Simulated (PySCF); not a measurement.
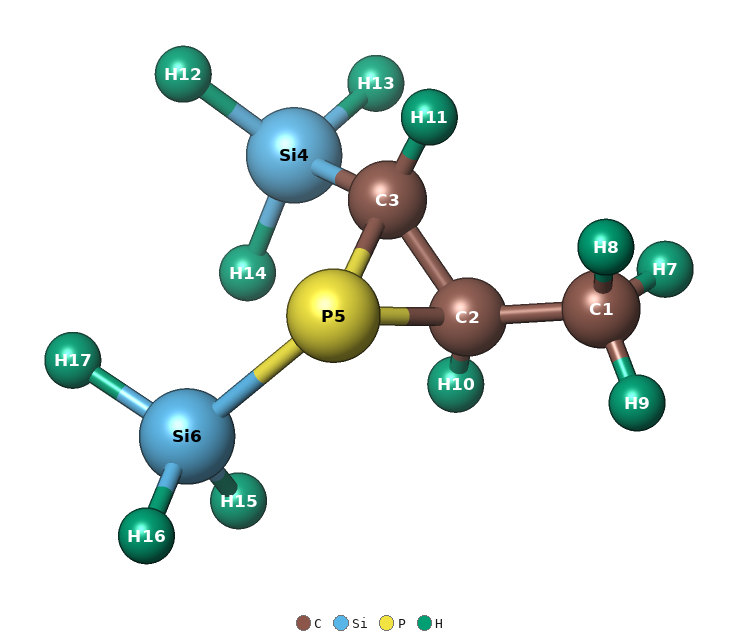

The geometry was computed by an optimisation with PBE0-D3(BJ)/def2-SVP. No frequency run is at hand to confirm it as a minimum. Properties computed with delta-SCF UKS SCAN, pcX-2 on the ionised atom, pcseg-1 elsewhere, spin-free X2C (PySCF 2.14.0).

Give the core-electron binding energies (to vacuum; p and d levels without spin–orbit splitting) of C1 1s, C2 1s, C3 1s, Si4 1s, Si4 2p, P5 1s, P5 2p, Si6 1s, Si6 2p.

```
atom  level  binding energy (eV)
  C1     1s                290.7
  C2     1s                290.7
  C3     1s                290.2
 Si4     1s               1846.4
 Si4     2p                106.8
  P5     1s               2149.1
  P5     2p                135.9
 Si6     1s               1846.2
 Si6     2p                106.6
```

The PySCF run behind this (17 atoms in its input) took 2 min of wall time on one thread of Arm Neoverse V1, with a peak memory of 0.68 GiB. The host was shared, so the time is rough.
